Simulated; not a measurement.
# How the atoms sit in GeBr₂

GeBr₂ in the cubic space group Fm3̄m; a = 7.000 Å. This is the relaxed structure, by PBE.

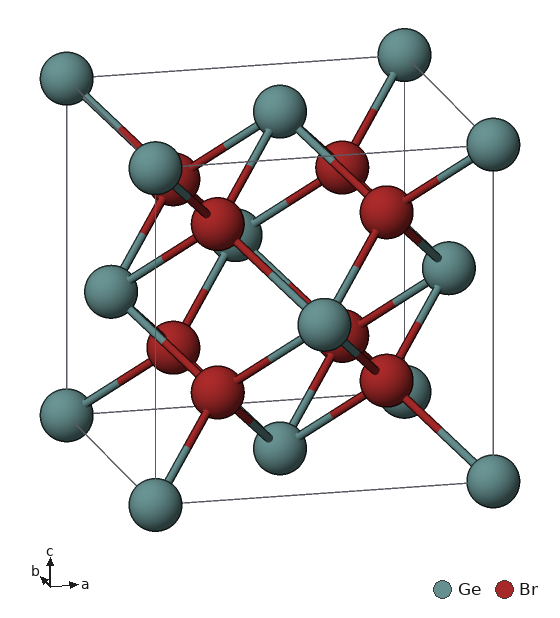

An atom on a face belongs half to this cell, one on an edge a quarter and one at a corner an eighth, since the neighbouring cells share it. That gives:

| element | place | drawn | share of each | atoms |
| --- | --- | --- | --- | --- |
| Ge | at a corner | 8 | 1/8 | 1 |
| Ge | on a face | 6 | 1/2 | 3 |
| Br | inside | 8 | 1 | 8 |

So the cell holds 4 Ge and 8 Br, which is four formula units of GeBr₂.

Its volume is 343.00 Å³ and the atoms in it weigh 929.75 u, so the density is 929.75 × 1.6605 / 343.00 = 4.50 g/cm³.

This arrangement was built for the calculation; it isn't taken from a measured crystal.

The run (cell relaxation, PBE, GeBr2, 3 atoms, k-mesh 8×8×8, cutoff 420 eV) took 5.2 s on 2 threads of Arm Neoverse V1, shared host.
